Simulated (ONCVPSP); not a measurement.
# Run report: Ir, pseudopotential generation

Iridium (Ir, Z = 77), core [Xe] 4f14, reference valence 5d7 6s1.75 (an ion of charge +0.25), valence charge 9. Level asked for: ONCV potential, PBEsol, fully relativistic, made with ONCVPSP 4.0.1.

## Outcome

```tsv
quantity	value
outcome	ended with an error
hardware	1 CPU thread, shared host
wall time	0.54 s
```

## What went wrong

The generator stopped with the message “ERROR pspot: first pseudo wave function has node, program will stop”. In words: the optimised pseudo-wave of the first projector has a node, so the radial equation cannot be inverted for a potential. It was at work on the s channel when it stopped.

## Input file
```
# ATOM AND REFERENCE CONFIGURATION
# atsym  z   nc   nv     iexc    psfile
  Ir 77.00   12    2  -116133      upf
#
#   n    l    f
    1    0    2.00
    2    0    2.00
    2    1    6.00
    3    0    2.00
    3    1    6.00
    3    2   10.00
    4    0    2.00
    4    1    6.00
    4    2   10.00
    4    3   14.00
    5    0    2.00
    5    1    6.00
    5    2    7.00
    6    0    1.75
#
# PSEUDOPOTENTIAL AND OPTIMIZATION
# lmax
    3
#
#   l,   rc,      ep,       ncon, nbas, qcut
    0    2.55    0.00    5    8    3.30
    1    2.05    0.20    4    8    4.30
    2    1.90    0.00    4    9    9.40
    3    2.00    0.02    4    8    5.00
#
# LOCAL POTENTIAL
# lloc, lpopt,  rc(5),   dvloc0
    4    5    1.35   -1.00
#
# VANDERBILT-KLEINMAN-BYLANDER PROJECTORs
# l, nproj, debl
    0    2    2.60
    1    2    3.30
    2    2    0.60
    3    1    3.30
#
# MODEL CORE CHARGE
# icmod, fcfact, rcfact
    0    0.00    0.00
#
# LOG DERIVATIVE ANALYSIS
# epsh1, epsh2, depsh
   -2.00    5.00    0.02
#
# OUTPUT GRID
# rlmax, drl
    6.00    0.01
#
# TEST CONFIGURATIONS
# ncnf
    4
# nvcnf
#   n    l    f
    2
    5    2    7.00
    6    0    2.00
#
    2
    5    2    7.00
    6    0    1.00
#
    2
    5    2    7.00
    6    0    0.00
#
    2
    5    2    8.00
    6    0    0.00
#
```

Launched with:
```bash
oncvpspr.x < Ir.dat > Ir.out
```

## Log (extracts)
```
ONCVPSP  (Optimized Norm-Conservinng Vanderbilt PSeudopotential)
relativistic version 4.0.1

#   n    l    f        energy (Ha)
    1    0    2.00    -2.7927997D+03
    2    0    2.00    -4.8825296D+02
    2    1    6.00    -4.0791120D+02    -4.6769872D+02
    3    0    2.00    -1.1423580D+02
    3    1    6.00    -9.1944833D+01    -1.0503449D+02
    3    2   10.00    -7.3760622D+01    -7.6589724D+01
    4    0    2.00    -2.4413374D+01
    4    1    6.00    -1.7434645D+01    -2.0533953D+01
    4    2   10.00    -1.0503393D+01    -1.1078615D+01
    4    3   14.00    -2.3023334D+00    -2.4169994D+00
    5    0    2.00    -3.6665338D+00
    5    1    6.00    -1.9462269D+00    -2.4473639D+00
    5    2    7.00    -3.1784498D-01    -3.6330871D-01
    6    0    1.75    -2.9834915D-01

Reference configufation results
  iterations    27
  all-electron total energy (Ha)   -1.78528924D+04

Begin loop to  construct optimized pseudo wave functions
and semi-local pseudopoentials for all angular momenta

   Wellstate for l =  0  n =  8 kap= -1
     eigenvalue =   2.3017
     asymptotic potential =   2.8017
     half-point radius =  4.0631

Calculating optimized projector #   1

 for l=   0

    Fraction of norm inside rc  0.442864
    Optimizing pswf for qcut=   3.30 a_B^-1,  ecut=   5.45 Ha
    Residual kinetic energy error=  1.70D-04 Ha
 ERROR pspot:  first pseudo wave function has node,          program will stop
 ERROR pspot: try changing psp parameters for this l
```

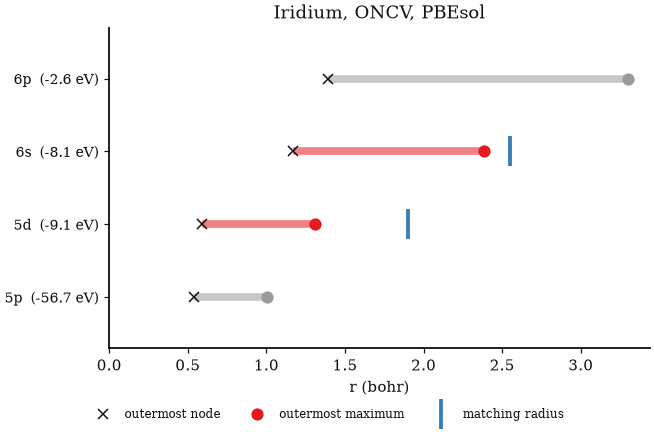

*Outer shells of the all-electron reference atom: each bar runs from the outermost node (or the nucleus) to the outermost maximum of u(r); the tick is the radius chosen for the pseudo-wave. Shells without a tick have no pseudo-wave of their own. Levels, nodes and maxima are from ld1.x, scalar-relativistic.*

- Radii against the shells: 5d: 1.90 bohr, outside the maximum; 6s: 2.55 bohr, outside the maximum.
